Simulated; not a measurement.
C2H9NSi···Cl3Si (doublet)

The calculation's input:

```
crystal:
  periodic: [false, false, false]
  atoms:
    - {symbol: H, position_ang: [-2.175921, -0.283215, 0.066189]}
    - {symbol: C, position_ang: [-1.327825, -0.847246, -0.331644]}
    - {symbol: N, position_ang: [-0.114775, -0.023658, -0.247464]}
    - {symbol: C, position_ang: [-0.308993, 1.233070, -0.980584]}
    - {symbol: Si, position_ang: [1.335559, -0.904670, -0.818573]}
    - {symbol: Si, position_ang: [-0.063000, 0.586087, 1.957125]}
    - {symbol: Cl, position_ang: [1.565326, 1.846922, 1.686434]}
    - {symbol: Cl, position_ang: [0.716904, -1.277194, 2.467001]}
    - {symbol: Cl, position_ang: [-0.868725, 1.247402, 3.788387]}
    - {symbol: H, position_ang: [-1.549242, -1.124610, -1.368573]}
    - {symbol: H, position_ang: [-1.204849, -1.752584, 0.262782]}
    - {symbol: H, position_ang: [0.611077, 1.817327, -0.978273]}
    - {symbol: H, position_ang: [-0.612380, 1.041644, -2.015105]}
    - {symbol: H, position_ang: [-1.087741, 1.823652, -0.488069]}
    - {symbol: H, position_ang: [1.305936, -0.849739, -2.307183]}
    - {symbol: H, position_ang: [2.543968, -0.223049, -0.315074]}
    - {symbol: H, position_ang: [1.234479, -2.310136, -0.377375]}
basis:
  gaussian: {orbitals: def2-TZVPP}
magnetization: {spin_polarized: true, initial_magnetization: 1}
hamiltonian: {xc: pbe0, dispersion: d4}
output: {orbitals: {seedname: orbitals}}
```

Launched as:

```sh
dft run in.yaml --threads 11 --pin off --events-out ev --progress --plain --max-ram 174080MiB --backend cuda --devices 0, --max-vram 75GiB
```

The reactant side of a reaction path; geometry: PBE0-D4/def2-TZVP.

Theory: UKS PBE0-D4/def2-TZVPP.

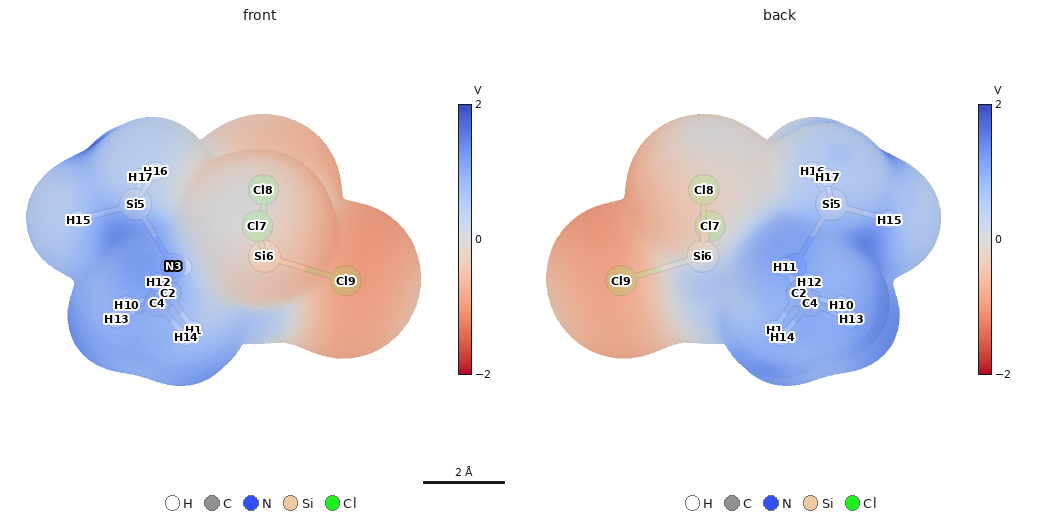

Figure 1. The molecular electrostatic potential painted on the density surface at 0.002 e/bohr³, seen from the front and from behind; red is negative and blue positive.

Question: Which sites attract a positive test charge, and which a negative one?

Answer: A positive charge is drawn to the negative regions and a negative charge to the positive ones. The most negative region (about −0.9 V) lies over Cl9, the most positive (about +1.6 V) over Si5.

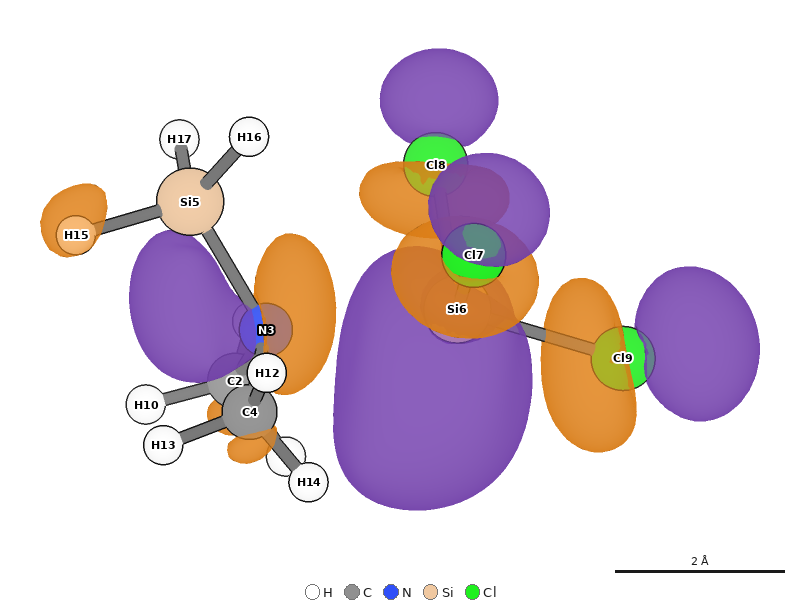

Figure 2. One frontier orbital at ±0.08 Å⁻³ᐟ² (orange and purple are the two phases), seen across its widest extent.

Question: Which orbital is it: HOMO (β) or LUMO (β)?

Answer: The LUMO (β), at −2.39 eV. It lies mainly on Si6 (about 45 %), Cl9 (about 15 %), N3 (about 10 %), Cl7 (about 10 %) and Cl8 (about 5 %).

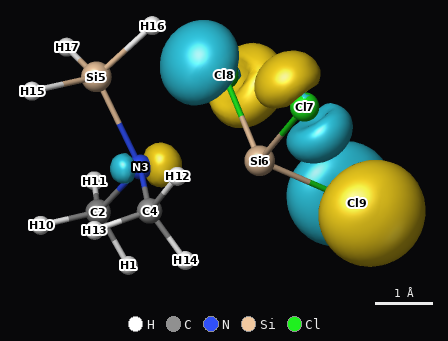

Figure 3. The HOMO (β) at ±0.15 Å⁻³ᐟ² (yellow and cyan are the two phases), seen at a tilt.

Question: Where does this orbital lie, and at what energy?

Answer: Its weight (Hirshfeld) is mainly on Cl9 (about 55 %), Cl8 (about 25 %) and Cl7 (about 10 %); largely a combination of lone pairs on Cl9, Cl8 and Cl7. Its energy is −8.41 eV.

The PBE0-D4/def2-TZVPP run behind this (17 atoms in its input) needed 3.2 s of wall time on one NVIDIA H100 GPU, with 11 threads of AMD EPYC 7R13. The host was shared, so the time is rough. The program was a development build.
